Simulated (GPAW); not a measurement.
# Band structure of P

A single layer of P with a hexagonal cell, 1.2 Å from its lowest to its highest nuclei, with a = 3.220 Å in the plane. The bands below were computed with LDA in GPAW (a plane-wave cutoff of 450 eV). Dots are the computed points. Zero is the top of the valence band.

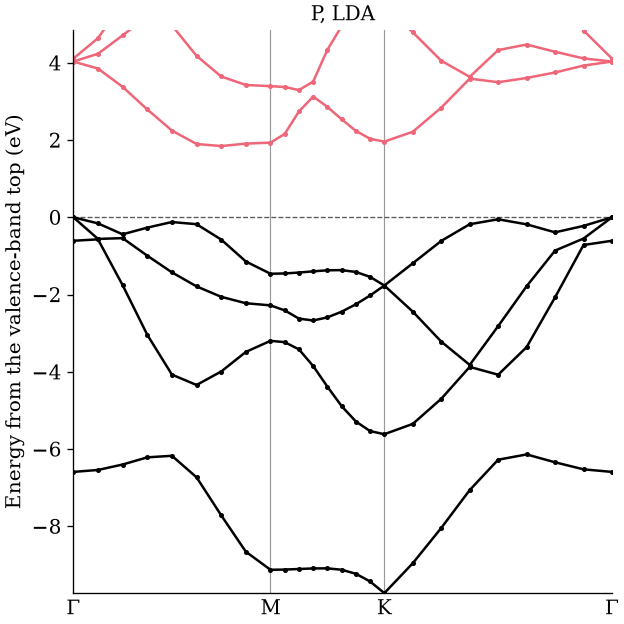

**Where on the path does the valence band peak?** At Γ.

**Where does the lowest empty state lie?** Between M and Γ (about 25 % of the way from M).

**Is the gap on this path direct, and how large is it?** Indirect, 1.84 eV; the smallest vertical gap is 2.08 eV.

LDA as a rule gives too small a gap, so the measured one is probably larger.

Wall times in the study that this comes from, which may hold more runs than are used here (GPAW, LDA, P, 2 atoms, cutoff 450 eV), all on 4 MPI ranks of Arm Neoverse V1, shared host:

| run | k-mesh | wall time |
| --- | --- | --- |
| SCF | 12×12×1 | 4.8 s |
| bands | – | 5.3 s |

Each time is that of one step. Some steps read the files of earlier runs, which need not all be listed here.
